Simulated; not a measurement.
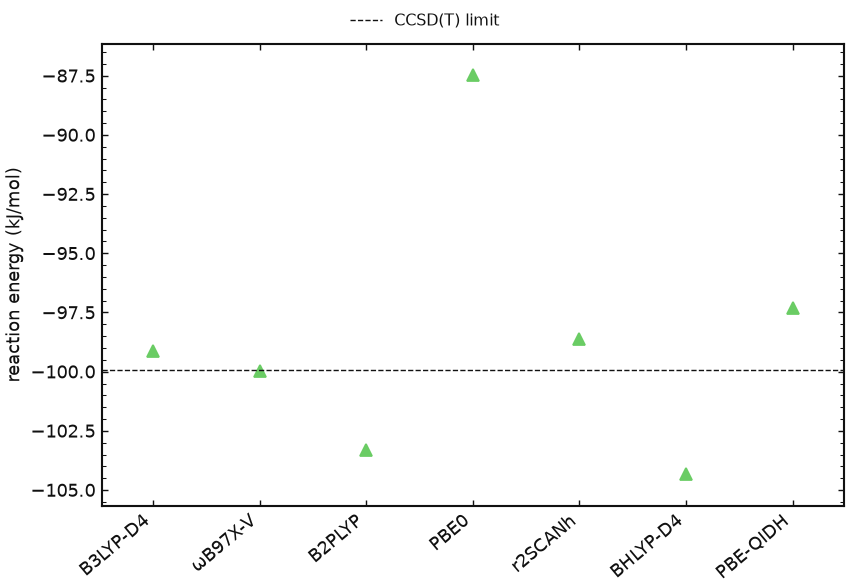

Electronic reaction energy of ZnBH₂Cl (Cl[BH][ZnH]) + CH₂F₂O (OC(F)F) → CH₂F₂OZn (FC(F)[O][ZnH]) + BH₂Cl (BCl) (SMILES in brackets) at several levels (functionals in def2-TZVPP unless a basis is named), isolated molecules at PBE0-D4 triple-zeta geometries, minima by their frequencies, no zero-point or thermal terms. The line is frozen-core CCSD(T) at the basis limit (MP2 extrapolated from triple and quadruple zeta, plus CCSD(T) less MP2 in a smaller set). Choice of cores on heavy atoms: Zn/Cu 3s3p. B2PLYP and PBE-QIDH hold a correlation term that converges slowly with the basis, so part of the distance to the limit is basis error. No dispersion term is added to B2PLYP, PBE0, r2SCANh and PBE-QIDH.

**What range do the values span, the line included?**

From −104.3 kJ/mol (BHLYP-D4) to −87.5 kJ/mol (PBE0).

**Give the values.**

| level | kJ/mol | less CCSD(T) limit |
| --- | --- | --- |
| B3LYP-D4 | −99.1 | 0.8 |
| ωB97X-V | −100.0 | 0.0 |
| B2PLYP | −103.3 | −3.4 |
| PBE0 | −87.5 | 12.5 |
| r2SCANh | −98.6 | 1.3 |
| BHLYP-D4 | −104.3 | −4.4 |
| PBE-QIDH | −97.3 | 2.6 |
| CCSD(T) limit | −99.9 | 0.0 |

Caveats: no scalar relativity up to krypton; one conformer of each flexible molecule.
